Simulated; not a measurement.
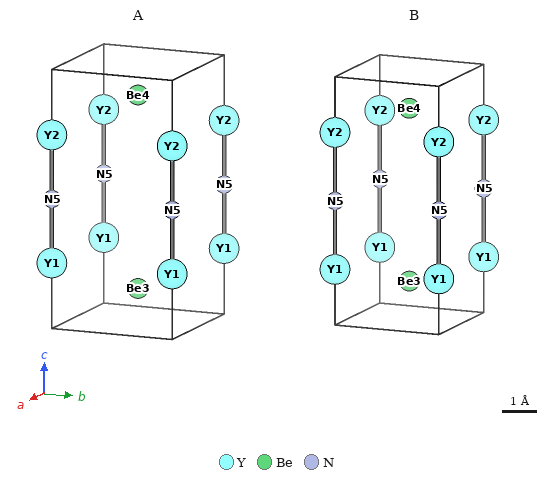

Two geometries of crystalline Y$_{2}$Be$_{2}$N (a generated structure, set up in P4/mmm) (coarse preliminary run), drawn at one scale. One is the start of a relaxation, the other its converged end. The picture is a ball-and-stick view of the cell of the calculation, seen slightly off an axis.

Level of theory: DFT PBE, scalar-relativistic, plane waves, PAW. (plane-wave cutoff 420 eV; k-point mesh 6 × 6 × 2; occupations gaussian; smearing width 0.1 eV; collinear spin; cell and atoms relaxed; force threshold 0.04 eV/Å; at most 70 steps)

Which one is relaxed?

Answer. Structure A is the relaxed one. The largest moves relative to the cell, 0.23 Å, are those of Y1 and Y2. Y1 goes along +c. By element the largest moves are Y 0.23 Å, Be 0.20 Å. N stays in place. The drawn cell changes as follows: a = b 3.414 → 3.954 Å (+15.8 %), c 7.665 → 8.000 Å (+4.4 %); the volume changes by +40.0 %. Among the contacts that change: Y1–Y2 3.438 → 4.048 Å, Y1–Y1 3.414 → 3.954 Å, Y1–Be3 2.477 → 2.973 Å, Y1–N5 2.114 → 1.976 Å. The space group stays P4/mmm (No. 123). Over 7 accepted moves (9 points after the start) the energy falls by 560 meV per atom. The largest force component goes from 2.9 to 0.038 eV/Å. Pressure: 15.98 GPa at the start and 0.19 GPa at the end. The SCF was repeated twice at an unchanged geometry on a basis and grid sized afresh for the cell, which shifted the energy by 17.8 meV per atom at most. The program noted that the starting moments weren't kept. The run may lie on a higher electronic state than the lowest, so the end point isn't shown to be the ground-state structure.

Limits of the set-up: the k-point mesh is coarse for a cell with partly filled bands.

Run time: the PBE cell relaxation behind this (5 atoms in its input) took 35 s of wall time on one thread of Intel Xeon 6975P-C (Granite Rapids), with a peak memory of 0.5 GiB. The command was `dft run input.yaml --threads 1 --pin off --max-ram 2560MiB --backend cpu --events-out ev --progress --plain --runs-dir out`. The host was shared with other jobs. The program was a development build.
